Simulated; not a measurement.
# Band structure of 1T-SiO₂ monolayer in an electric field

1T-SiO₂ monolayer; a = 2.686 Å in the plane. Calculated with the PBE functional (a plane-wave cutoff of 420 eV and 24 × 24 × 1 k-points). The field stands at right angles to the layer. Each panel has its zero at its own valence-band top.

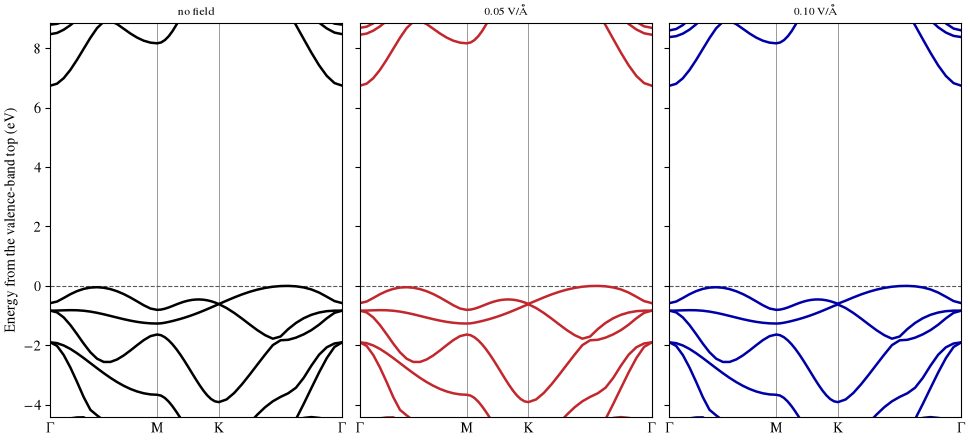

| field | gap on the path (eV) | smallest vertical gap (eV) | valence top | conduction bottom |
| --- | --- | --- | --- | --- |
| no field | 6.74 | 7.32 | between Γ and K (about 44 % of the way from Γ) | Γ |
| 0.05 V/Å | 6.74 | 7.32 | between Γ and K (about 44 % of the way from Γ) | Γ |
| 0.10 V/Å | 6.74 | 7.32 | between Γ and K (about 44 % of the way from Γ) | Γ |

The gap on this path changes by less than 0.01 eV. PBE as a rule gives too small a gap, so the measured one is probably larger.

Wall times of the underlying runs (PBE-D4, SiO2, 3 atoms, k-mesh 24×24×1, cutoff 420 eV), all on 2 threads of Intel Xeon 6975P-C (Granite Rapids), shared host:

| run | runs | wall time |
| --- | --- | --- |
| SCF, bands and DOS | 1 | 18 s |
| SCF and bands | 2 | 7 to 7.8 s each |
